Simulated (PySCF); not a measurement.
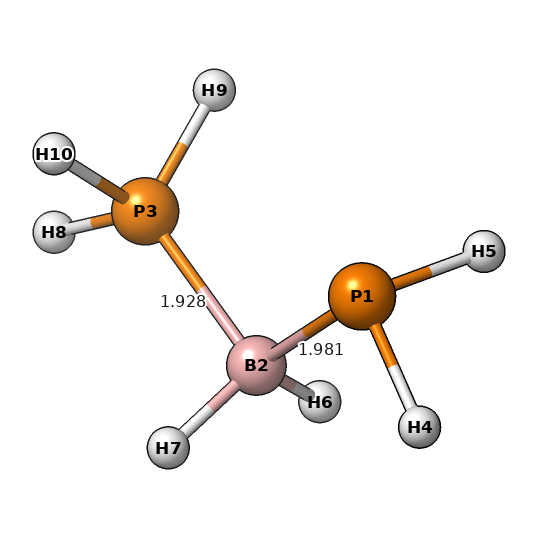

Bond lengths are marked in Å; every bond is drawn as one stick. Computed geometry: PBE0-D3(BJ)/def2-SVP optimisation. No frequency run is at hand to confirm it as a minimum.

### Assign a bond order to each marked bond.

P1–B2 single; B2–P3 single. This is one Lewis structure.

### Give the structure as SMILES.

P[BH2-][PH3+]

The PBE0-D3(BJ)/def2-SVP geometry optimisation behind this (10 atoms in its input) took 11 s on one thread (processor not recorded).
